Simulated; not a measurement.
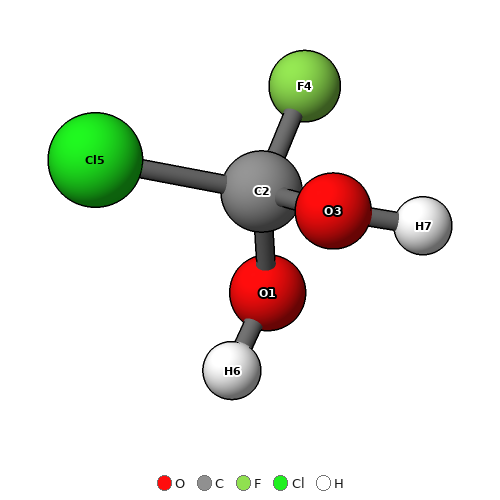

The system is CH₂ClFO₂ (SMILES OC(O)(F)Cl) with the probe Cl-; the picture shows it without the atoms that are moved over the map. The probe is moved over the molecule's main plane. The first coordinate is: x of the probe's Cl atom; the second: y of the probe's Cl atom. Nothing is relaxed (molecule and probe rigid). The scan uses a 17 × 17 grid. At 52 points there is no value (left out of the scan, as a rule where atoms come close). Points are written as (first, second). Energies: kcal/mol, counted from molecule and probe far apart, each relaxed in its own basis (no counterpoise correction). Energies and slopes of some neighbouring points disagree (a jump in structure or state, or too coarse a mesh). Method: RHF/def2-SVPD.

Range: x of the probe's Cl atom from −4.72 to 4.72 Å; y of the probe's Cl atom from −4.72 to 4.72 Å.

### Predict the map.

The lowest grid point is at (3.54 Å, −1.77 Å) [nearest 1 H at 2.27 Å], −19 kcal/mol from molecule and probe far apart, each relaxed in its own basis (no counterpoise correction). The highest grid point, (1.77 Å, 0.59 Å) [nearest 1 O at 1.40 Å], lies 540 kcal/mol above the lowest.

```
y of the probe's Cl atom ↓, x of the probe's Cl atom →  −4.72  −3.54  −2.36  −1.18  0.00  1.18  2.36  3.54  4.72
                                                  4.13      1      2      2      3     4     4     3     1     0
                                                  2.95      1      3     14     20    35    37    10     2     0
                                                  1.77      0     28    261    330   478   421    68     2    −2
                                                  0.59      1    112      –      –     –     –   139    −2    −5
                                                 −0.59      1    100      –      –     –     –   104   −13    −8
                                                 −1.77      2     20    138    353     –     –   114   −19   −10
                                                 −2.95      2      4     11     42   182   123    −6   −15    −9
                                                 −4.13      2      2      3      4     4    −3    −9    −9    −6
```

The table holds every second grid line.

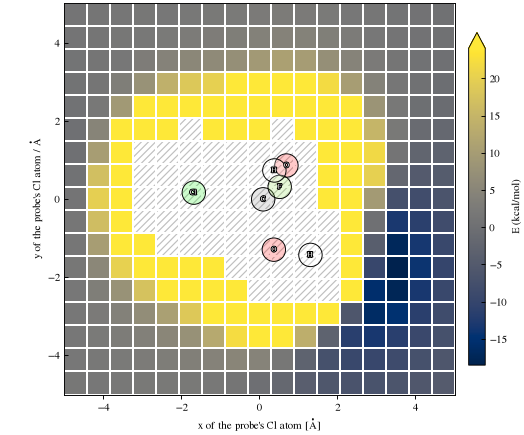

In the figure: one coloured cell a grid point, labelled circles for the molecule's atoms, projected on the plane, one colour for all values above the top of the scale, hatched blanks where no value was computed.

Each point was launched as `dft run input.yaml --threads 1 --pin off --max-ram 2560MiB --backend cpu --events-out ev --progress --plain --runs-dir out`. Time for the 237 points that were run: 26 min on 1 thread of Arm Neoverse V2 (shared host).
